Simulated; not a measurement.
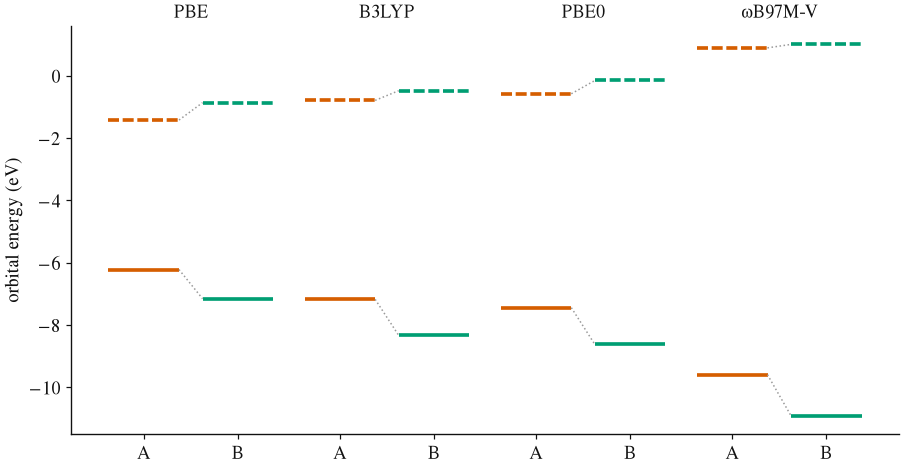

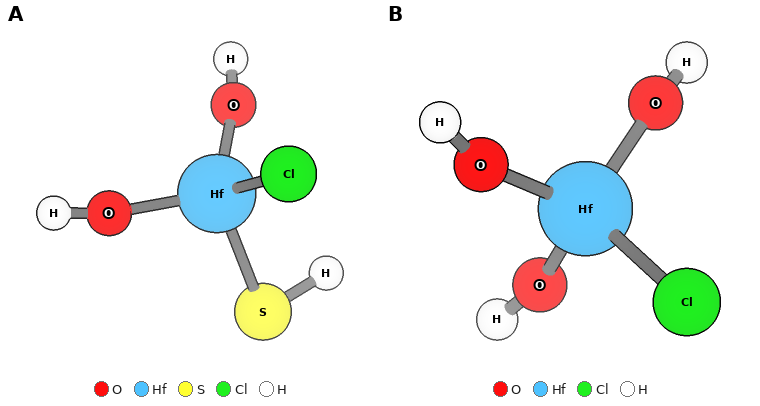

One change: A, HfH₃SO₂Cl (SMILES [OH][Hf]([OH])([SH])[Cl]), becomes B, HfH₃O₃Cl (SMILES [OH][Hf]([OH])([OH])[Cl]). SH on Hf is replaced by OH. HOMO (solid) and LUMO (dashed) computed in def2-TZVPP at PBE0-D4/def2-TZVP geometries, both minima by their frequencies, gas phase. Empty levels above zero depend strongly on the basis.

What does the change do to HOMO and LUMO?

Answer. PBE: the HOMO falls by 0.93 eV, the LUMO rises by 0.56 eV, and the separation goes from 4.80 to 6.29 eV. B3LYP: the HOMO falls by 1.16 eV, the LUMO rises by 0.31 eV, and the separation goes from 6.38 to 7.85 eV. PBE0: the HOMO falls by 1.18 eV, the LUMO rises by 0.43 eV, and the separation goes from 6.86 to 8.47 eV. ωB97M-V: the HOMO falls by 1.32 eV, the LUMO rises by 0.11 eV, and the separation goes from 10.49 to 11.92 eV.

Do the functionals agree on the effect?

Answer. They agree on the direction for both levels; the HOMO shift lies between −1.32 and −0.93 eV and the LUMO shift between 0.11 and 0.56 eV, while the separations themselves differ by up to 5.7 eV between functionals.

Caveats: core potentials past krypton; spin-orbit coupling is left out, and with Hf it can shift these values.
